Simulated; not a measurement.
# C7H8N2: geometry at several levels

Wanted for C7H8N2: geometry at several levels.

Program: an electronic-structure code. Level of theory: the levels named in each step. These are calculated values, not measurements.

## Step 1: The system as given

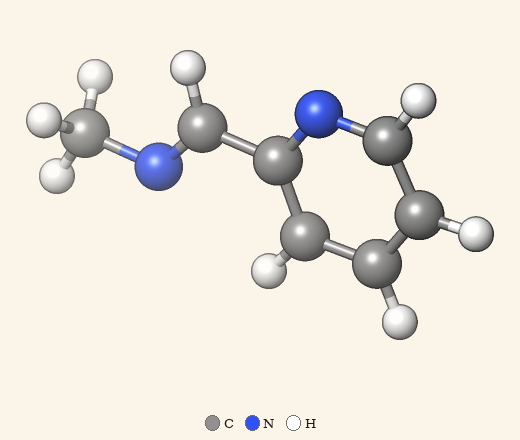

The starting structure, seen from a chosen angle (carbon grey, nitrogen blue, hydrogen white).

Structure file:

```xyz
17

C     3.6420   -0.0786   -0.4603
N     2.2643    0.3025   -0.3376
C     1.3854   -0.5701   -0.0937
C    -0.0228   -0.2119    0.0353
C    -0.4579    1.1078   -0.1045
C    -1.8072    1.3768    0.0300
C    -2.6741    0.3268    0.2973
C    -2.1421   -0.9499    0.4166
N    -0.8575   -1.2181    0.2912
H     4.0111   -0.5404    0.4596
H     4.2244    0.8183   -0.6684
H     3.7866   -0.7962   -1.2729
H     1.5975   -1.6387    0.0379
H     0.2690    1.8757   -0.3128
H    -2.1811    2.3859   -0.0711
H    -3.7344    0.4925    0.4099
H    -2.7782   -1.8010    0.6243
```

## Step 2: A rough first relaxation, PBE-D4/def2-SVP

This run stands in another session on the same molecule. It ended at:

```xyz
17

C     3.6762   -0.0820   -0.4639
N     2.2945    0.3394   -0.3475
C     1.4046   -0.5480   -0.0998
C    -0.0281   -0.2049    0.0340
C    -0.4754    1.1277   -0.1054
C    -1.8408    1.3905    0.0320
C    -2.7112    0.3210    0.3028
C    -2.1659   -0.9686    0.4244
N    -0.8593   -1.2362    0.2946
H     4.0441   -0.5634    0.4708
H     4.3298    0.7871   -0.6762
H     3.8171   -0.8214   -1.2851
H     1.6187   -1.6381    0.0335
H     0.2662    1.9119   -0.3174
H    -2.2274    2.4166   -0.0702
H    -3.7939    0.4811    0.4189
H    -2.8239   -1.8314    0.6352
```

## Step 3: Relaxation, HF/STO-3G

Contents of input.yaml:

```yaml
crystal:
  periodic: [false, false, false]
  atoms:
    - { symbol: C, position_ang: [3.67618838, -0.08204889, -0.46394035] }
    - { symbol: "N", position_ang: [2.29454829, 0.33939843, -0.3475094] }
    - { symbol: C, position_ang: [1.40458765, -0.54795725, -0.09984068] }
    - { symbol: C, position_ang: [-0.02811504, -0.20486019, 0.03395602] }
    - { symbol: C, position_ang: [-0.4754318, 1.12774278, -0.10541645] }
    - { symbol: C, position_ang: [-1.84084816, 1.39047828, 0.03202765] }
    - { symbol: C, position_ang: [-2.71116804, 0.32102426, 0.30284347] }
    - { symbol: C, position_ang: [-2.16587439, -0.96861364, 0.42441315] }
    - { symbol: "N", position_ang: [-0.85931449, -1.23617137, 0.29458252] }
    - { symbol: H, position_ang: [4.04410681, -0.56339445, 0.47083228] }
    - { symbol: H, position_ang: [4.32976262, 0.7871299, -0.67624309] }
    - { symbol: H, position_ang: [3.81709474, -0.82137556, -1.28513239] }
    - { symbol: H, position_ang: [1.61869303, -1.63806409, 0.03345398] }
    - { symbol: H, position_ang: [0.26616012, 1.91189067, -0.31735627] }
    - { symbol: H, position_ang: [-2.22740709, 2.41662826, -0.07020511] }
    - { symbol: H, position_ang: [-3.7939033, 0.48106923, 0.41887954] }
    - { symbol: H, position_ang: [-2.82394931, -1.83140636, 0.63523512] }
basis:
  gaussian: { orbitals: STO-3G }
hamiltonian:
  xc: hf
relax:
  f_tol: 0.004
  max_steps: 150
```

On the command line:

```bash
$ dft run input.yaml --threads 4 --pin off --max-ram 10240MiB --backend cpu --events-out ev --progress --plain --runs-dir out
```

Standard output:

```text
Warning: RAYON_NUM_THREADS=4 ignored (pool sized by the plan → 4); use --threads N
The last accepted step is kept in <dir> (removed where the run ends without a failure and the disk answers)
Engine: dft, x86_64-unknown-linux-gnu
Functional definition: HF
  exchange = exact_x
  correlation = 0
837 factors; integrals over basis functions are off by at most 1.5e-5 eV
mean field evaluation 1: about -10170.7932 eV, gradient 3.1e1 eV
mean field evaluation 2: about -10171.0972 eV, gradient 3.1e1 eV
mean field evaluation 4: about -10174.5972 eV, gradient 3.0e0 eV
mean field evaluation 8: about -10174.6557 eV, gradient 3.8e-2 eV
mean field -10174.65339121 eV, -373.9116154993 hartree, gradient 7.0e-5 eV, S^2 0.000000; 0 other end points of the search recorded, 0 dependent functions left out
the calculation of the forces begins
reference -10174.65339121 eV, -373.9116154993 hartree; 32, 32 occupied and 21, 21 virtual orbitals, 837 factors
relax step   1: F+E_penalty+E_count = -10174.65339121 eV  Δ(F+E_penalty+E_count) = +0.000e0 eV  max|allowed force component| = 2.659e0 eV/Å  Δτ_max = 0.0000 Å  (29 SCF iters, accepted)
these checks for a lower state are left out or cut short: starts, cluster_reference, orbital_swaps, neighbouring_geometries, increment
837 factors; integrals over basis functions are off by at most 1.5e-5 eV
mean field evaluation 16: about -10174.8329 eV, gradient 2.4e-4 eV
mean field -10174.83285796 eV, -373.9182107807 hartree, gradient 1.9e-5 eV, S^2 0.000000; 0 other end points of the search recorded, 0 dependent functions left out
the calculation of the forces begins
reference -10174.83285796 eV, -373.9182107807 hartree; 32, 32 occupied and 21, 21 virtual orbitals, 837 factors
relax step   2: F+E_penalty+E_count = -10174.83285796 eV  Δ(F+E_penalty+E_count) = -1.795e-1 eV  max|allowed force component| = 6.703e-1 eV/Å  Δτ_max = 0.0433 Å  (29 SCF iters, accepted)
these checks for a lower state are left out or cut short: starts, cluster_reference, orbital_swaps, neighbouring_geometries, increment
837 factors; integrals over basis functions are off by at most 1.5e-5 eV
mean field -10174.84333888 eV, -373.9185959475 hartree, gradient 2.7e-5 eV, S^2 0.000000; 0 other end points of the search recorded, 0 dependent functions left out
the calculation of the forces begins
reference -10174.84333888 eV, -373.9185959475 hartree; 32, 32 occupied and 21, 21 virtual orbitals, 837 factors
relax step   3: F+E_penalty+E_count = -10174.84333888 eV  Δ(F+E_penalty+E_count) = -1.048e-2 eV  max|allowed force component| = 1.028e-1 eV/Å  Δτ_max = 0.0183 Å  (29 SCF iters, accepted)
[... from here on, the SCF cycles and remarks between the steps are left out ...]
relax step   4: F+E_penalty+E_count = -10174.84266046 eV  Δ(F+E_penalty+E_count) = +6.784e-4 eV  max|allowed force component| = 1.711e-1 eV/Å  Δτ_max = 0.0145 Å  (29 SCF iters, rejected (line search))
relax step   5: F+E_penalty+E_count = -10174.84422777 eV  Δ(F+E_penalty+E_count) = -8.889e-4 eV  max|allowed force component| = 1.833e-2 eV/Å  Δτ_max = 0.0068 Å  (30 SCF iters, accepted)
relax step   6: F+E_penalty+E_count = -10174.84424235 eV  Δ(F+E_penalty+E_count) = -1.458e-5 eV  max|allowed force component| = 6.003e-3 eV/Å  Δτ_max = 0.0017 Å  (31 SCF iters, accepted)
relax step   7: F+E_penalty+E_count = -10174.84424749 eV  Δ(F+E_penalty+E_count) = -5.145e-6 eV  max|allowed force component| = 4.202e-3 eV/Å  Δτ_max = 0.0012 Å  (30 SCF iters, accepted)
relax step   8: F+E_penalty+E_count = -10174.84425065 eV  Δ(F+E_penalty+E_count) = -3.154e-6 eV  max|allowed force component| = 4.670e-3 eV/Å  Δτ_max = 0.0024 Å  (31 SCF iters, accepted)
relax step   9: F+E_penalty+E_count = -10174.84425482 eV  Δ(F+E_penalty+E_count) = -4.175e-6 eV  max|allowed force component| = 2.514e-3 eV/Å  Δτ_max = 0.0015 Å  (30 SCF iters, accepted)
relax step  10: F+E_penalty+E_count = -10174.84425795 eV  Δ(F+E_penalty+E_count) = -3.130e-6 eV  max|allowed force component| = 2.366e-3 eV/Å  Δτ_max = 0.0016 Å  (31 SCF iters, accepted)
relax step  11: F+E_penalty+E_count = -10174.84428027 eV  Δ(F+E_penalty+E_count) = -2.232e-5 eV  max|allowed force component| = 1.875e-2 eV/Å  Δτ_max = 0.0126 Å  (30 SCF iters, accepted)
relax step  12: F+E_penalty+E_count = -10174.84422906 eV  Δ(F+E_penalty+E_count) = +5.121e-5 eV  max|allowed force component| = 1.015e-1 eV/Å  Δτ_max = 0.0436 Å  (28 SCF iters, rejected (line search))
relax step  13: F+E_penalty+E_count = -10174.84437807 eV  Δ(F+E_penalty+E_count) = -9.781e-5 eV  max|allowed force component| = 4.540e-2 eV/Å  Δτ_max = 0.0210 Å  (29 SCF iters, accepted)
relax step  14: F+E_penalty+E_count = -10174.84452986 eV  Δ(F+E_penalty+E_count) = -1.518e-4 eV  max|allowed force component| = 1.025e-1 eV/Å  Δτ_max = 0.0327 Å  (29 SCF iters, accepted)
relax step  15: F+E_penalty+E_count = -10174.84503304 eV  Δ(F+E_penalty+E_count) = -5.032e-4 eV  max|allowed force component| = 1.799e-1 eV/Å  Δτ_max = 0.0445 Å  (29 SCF iters, accepted)
relax step  16: F+E_penalty+E_count = -10174.80754837 eV  Δ(F+E_penalty+E_count) = +3.748e-2 eV  max|allowed force component| = 8.845e-1 eV/Å  Δτ_max = 0.1806 Å  (35 SCF iters, rejected (line search))
relax step  17: F+E_penalty+E_count = -10174.85060933 eV  Δ(F+E_penalty+E_count) = -5.576e-3 eV  max|allowed force component| = 2.406e-1 eV/Å  Δτ_max = 0.0903 Å  (29 SCF iters, accepted)
relax step  18: F+E_penalty+E_count = -10174.85918249 eV  Δ(F+E_penalty+E_count) = -8.573e-3 eV  max|allowed force component| = 1.428e-1 eV/Å  Δτ_max = 0.1000 Å  (35 SCF iters, accepted)
relax step  19: F+E_penalty+E_count = -10174.85770005 eV  Δ(F+E_penalty+E_count) = +1.482e-3 eV  max|allowed force component| = 6.162e-1 eV/Å  Δτ_max = 0.1487 Å  (34 SCF iters, rejected (line search))
relax step  20: F+E_penalty+E_count = -10174.86694907 eV  Δ(F+E_penalty+E_count) = -7.767e-3 eV  max|allowed force component| = 1.023e-1 eV/Å  Δτ_max = 0.0744 Å  (28 SCF iters, accepted)
relax step  21: F+E_penalty+E_count = -10174.87393955 eV  Δ(F+E_penalty+E_count) = -6.990e-3 eV  max|allowed force component| = 1.513e-1 eV/Å  Δτ_max = 0.0735 Å  (27 SCF iters, accepted)
relax step  22: F+E_penalty+E_count = -10174.86956995 eV  Δ(F+E_penalty+E_count) = +4.370e-3 eV  max|allowed force component| = 4.018e-1 eV/Å  Δτ_max = 0.1087 Å  (37 SCF iters, rejected (line search))
relax step  23: F+E_penalty+E_count = -10174.87967944 eV  Δ(F+E_penalty+E_count) = -5.740e-3 eV  max|allowed force component| = 1.019e-1 eV/Å  Δτ_max = 0.0543 Å  (28 SCF iters, accepted)
relax step  24: F+E_penalty+E_count = -10174.88490641 eV  Δ(F+E_penalty+E_count) = -5.227e-3 eV  max|allowed force component| = 7.808e-2 eV/Å  Δτ_max = 0.0563 Å  (28 SCF iters, accepted)
relax step  25: F+E_penalty+E_count = -10174.89049479 eV  Δ(F+E_penalty+E_count) = -5.588e-3 eV  max|allowed force component| = 1.584e-1 eV/Å  Δτ_max = 0.0824 Å  (28 SCF iters, accepted)
relax step  26: F+E_penalty+E_count = -10174.88555335 eV  Δ(F+E_penalty+E_count) = +4.941e-3 eV  max|allowed force component| = 4.862e-1 eV/Å  Δτ_max = 0.1259 Å  (35 SCF iters, rejected (line search))
relax step  27: F+E_penalty+E_count = -10174.89503999 eV  Δ(F+E_penalty+E_count) = -4.545e-3 eV  max|allowed force component| = 6.726e-2 eV/Å  Δτ_max = 0.0630 Å  (29 SCF iters, accepted)
relax step  28: F+E_penalty+E_count = -10174.89799906 eV  Δ(F+E_penalty+E_count) = -2.959e-3 eV  max|allowed force component| = 9.962e-2 eV/Å  Δτ_max = 0.0614 Å  (28 SCF iters, accepted)
relax step  29: F+E_penalty+E_count = -10174.89835929 eV  Δ(F+E_penalty+E_count) = -3.602e-4 eV  max|allowed force component| = 2.576e-1 eV/Å  Δτ_max = 0.0930 Å  (28 SCF iters, accepted)
relax step  30: F+E_penalty+E_count = -10174.90026779 eV  Δ(F+E_penalty+E_count) = -1.909e-3 eV  max|allowed force component| = 2.045e-1 eV/Å  Δτ_max = 0.0416 Å  (27 SCF iters, accepted)
relax step  31: F+E_penalty+E_count = -10174.90258407 eV  Δ(F+E_penalty+E_count) = -2.316e-3 eV  max|allowed force component| = 4.317e-2 eV/Å  Δτ_max = 0.0125 Å  (30 SCF iters, accepted)
relax step  32: F+E_penalty+E_count = -10174.90310911 eV  Δ(F+E_penalty+E_count) = -5.250e-4 eV  max|allowed force component| = 2.391e-2 eV/Å  Δτ_max = 0.0216 Å  (29 SCF iters, accepted)
relax step  33: F+E_penalty+E_count = -10174.90356622 eV  Δ(F+E_penalty+E_count) = -4.571e-4 eV  max|allowed force component| = 3.886e-2 eV/Å  Δτ_max = 0.0409 Å  (28 SCF iters, accepted)
relax step  34: F+E_penalty+E_count = -10174.90375482 eV  Δ(F+E_penalty+E_count) = -1.886e-4 eV  max|allowed force component| = 3.265e-2 eV/Å  Δτ_max = 0.0269 Å  (29 SCF iters, accepted)
relax step  35: F+E_penalty+E_count = -10174.90382749 eV  Δ(F+E_penalty+E_count) = -7.266e-5 eV  max|allowed force component| = 1.378e-2 eV/Å  Δτ_max = 0.0111 Å  (30 SCF iters, accepted)
relax step  36: F+E_penalty+E_count = -10174.90383245 eV  Δ(F+E_penalty+E_count) = -4.960e-6 eV  max|allowed force component| = 9.952e-3 eV/Å  Δτ_max = 0.0067 Å  (30 SCF iters, accepted)
these checks for a lower state are left out or cut short: starts, cluster_reference, orbital_swaps, neighbouring_geometries, increment
837 factors; integrals over basis functions are off by at most 1.5e-5 eV
mean field -10174.90384280 eV, -373.9208194254 hartree, gradient 2.5e-5 eV, S^2 0.000000; 0 other end points of the search recorded, 0 dependent functions left out
the calculation of the forces begins
reference -10174.90384280 eV, -373.9208194254 hartree; 32, 32 occupied and 21, 21 virtual orbitals, 837 factors
relax step  37: F+E_penalty+E_count = -10174.90384280 eV  Δ(F+E_penalty+E_count) = -1.035e-5 eV  max|allowed force component| = 2.272e-3 eV/Å  Δτ_max = 0.0013 Å  (29 SCF iters, accepted)
837 factors; integrals over basis functions are off by at most 1.5e-5 eV
mean field -10174.90384280 eV, -373.9208194254 hartree, gradient 2.5e-5 eV, S^2 0.000000; 1 other end points of the search recorded, 0 dependent functions left out
the calculation of the forces begins
reference -10174.90384280 eV, -373.9208194254 hartree; 32, 32 occupied and 21, 21 virtual orbitals, 837 factors
Total energy: -10174.90384280 eV, -373.9208194254 hartree
Atom 0 at     3.692272    -0.116626    -0.494856 Å, force    -0.000890    -0.001059    -0.000673 eV/Å
Atom 1 at     2.277828     0.346363    -0.419839 Å, force     0.000612     0.000070     0.000576 eV/Å
Atom 2 at     1.425768    -0.527960    -0.046568 Å, force    -0.000767    -0.001196    -0.002272 eV/Å
Atom 3 at    -0.035438    -0.189960     0.070707 Å, force     0.000406    -0.000265     0.001235 eV/Å
Atom 4 at    -0.509465     1.086526    -0.226324 Å, force    -0.000447     0.000020    -0.000213 eV/Å
Atom 5 at    -1.862176     1.348218    -0.102847 Å, force     0.000182    -0.000312    -0.000824 eV/Å
Atom 6 at    -2.700254     0.325897     0.313911 Å, force     0.000268    -0.000161     0.000224 eV/Å
Atom 7 at    -2.150564    -0.918608     0.590578 Å, force    -0.000342     0.000773     0.001230 eV/Å
Atom 8 at    -0.835683    -1.209330     0.480983 Å, force     0.000574    -0.000035    -0.000985 eV/Å
Atom 9 at     3.819514    -1.162752    -0.214310 Å, force    -0.000378    -0.000700     0.000237 eV/Å
Atom 10 at     4.298626     0.505629     0.164014 Å, force     0.000399     0.001125     0.001253 eV/Å
Atom 11 at     4.052378     0.025552    -1.514227 Å, force     0.000388     0.000411    -0.001296 eV/Å
Atom 12 at     1.673395    -1.560013     0.210658 Å, force     0.000084     0.001334     0.001550 eV/Å
Atom 13 at     0.191423     1.845619    -0.547338 Å, force     0.000165     0.000335     0.000166 eV/Å
Atom 14 at    -2.257815     2.331400    -0.327333 Å, force     0.000022     0.000126     0.000659 eV/Å
Atom 15 at    -3.764460     0.485198     0.424583 Å, force    -0.000126    -0.000134    -0.000417 eV/Å
Atom 16 at    -2.790220    -1.733683     0.918787 Å, force    -0.000152    -0.000333    -0.000451 eV/Å
Dipole moment:    -0.053362     0.100991    -0.022022 e Å
```

Wall time 98 s (4 threads of AMD EPYC (Zen 3), shared host); peak memory 0.13 GiB.

Step by step:

| step | energy from step 1 (eV) | largest force component (eV/Å) |
| --- | --- | --- |
| 1 | 0.0000 | 2.6594 |
| 2 | -0.1795 | 0.6703 |
| 3 | -0.1899 | 0.1028 |
| 4 | -0.1893 | 0.1711 |
| 5 | -0.1908 | 0.0183 |
| 6 | -0.1909 | 0.0060 |
| 7 | -0.1909 | 0.0042 |
| 8 | -0.1909 | 0.0047 |
| 9 | -0.1909 | 0.0025 |
| 10 | -0.1909 | 0.0024 |
| 11 | -0.1909 | 0.0187 |
| 12 | -0.1908 | 0.1015 |
| 13 | -0.1910 | 0.0454 |
| 14 | -0.1911 | 0.1025 |
| 15 | -0.1916 | 0.1799 |
| 16 | -0.1542 | 0.8845 |
| 17 | -0.1972 | 0.2406 |
| 18 | -0.2058 | 0.1428 |
| 19 | -0.2043 | 0.6162 |
| 20 | -0.2136 | 0.1023 |
| 21 | -0.2205 | 0.1513 |
| 22 | -0.2162 | 0.4018 |
| 23 | -0.2263 | 0.1019 |
| 24 | -0.2315 | 0.0781 |
| 25 | -0.2371 | 0.1584 |
| 26 | -0.2322 | 0.4862 |
| 27 | -0.2416 | 0.0673 |
| 28 | -0.2446 | 0.0996 |
| 29 | -0.2450 | 0.2576 |
| 30 | -0.2469 | 0.2045 |
| 31 | -0.2492 | 0.0432 |
| 32 | -0.2497 | 0.0239 |
| 33 | -0.2502 | 0.0389 |
| 34 | -0.2504 | 0.0326 |
| 35 | -0.2504 | 0.0138 |
| 36 | -0.2504 | 0.0100 |
| 37 | -0.2505 | 0.0023 |

Step 1 is the start. Steps 4, 12, 16, 19, 22, 26 were tried and not accepted.

Before: Bond lengths (14 of 17 bonds, heavy atoms first): C1–N2 1.449 Å, N2–C3 1.281 Å, C3–C4 1.479 Å, C4–C5 1.413 Å, C5–C6 1.397 Å, C6–C7 1.405 Å, C7–C8 1.405 Å, C4–N9 1.350 Å, C8–N9 1.340 Å, C1–H10 1.114 Å, C1–H11 1.108 Å, C1–H12 1.114 Å, C3–H13 1.119 Å, C5–H14 1.100 Å. Angles (14 of 26 angles, heavy atoms first): C1–N2–C3 118.5°, N2–C3–C4 122.0°, C3–C4–C5 121.1°, C3–C4–N9 115.9°, C5–C4–N9 123.0°, C4–C5–C6 118.5°, C5–C6–C7 118.8°, C6–C7–C8 118.3°, C7–C8–N9 123.6°, C4–N9–C8 117.8°, N2–C1–H10 111.9°, N2–C1–H11 110.5°, N2–C1–H12 111.9°, N2–C3–H13 124.4°.

After: Bond lengths (14 of 17 bonds, heavy atoms first): C1–N2 1.490 Å, N2–C3 1.277 Å, C3–C4 1.504 Å, C4–C5 1.394 Å, C5–C6 1.383 Å, C6–C7 1.386 Å, C7–C8 1.388 Å, C4–N9 1.359 Å, C8–N9 1.351 Å, C1–H10 1.091 Å, C1–H11 1.090 Å, C1–H12 1.090 Å, C3–H13 1.092 Å, C5–H14 1.082 Å. Angles (14 of 26 angles, heavy atoms first): C1–N2–C3 115.8°, N2–C3–C4 121.1°, C3–C4–C5 121.3°, C3–C4–N9 115.3°, C5–C4–N9 123.4°, C4–C5–C6 119.1°, C5–C6–C7 118.6°, C6–C7–C8 118.8°, C7–C8–N9 124.2°, C4–N9–C8 115.9°, N2–C1–H10 113.3°, N2–C1–H11 108.7°, N2–C1–H12 108.7°, N2–C3–H13 124.4°.

[end of part 1 of 4]
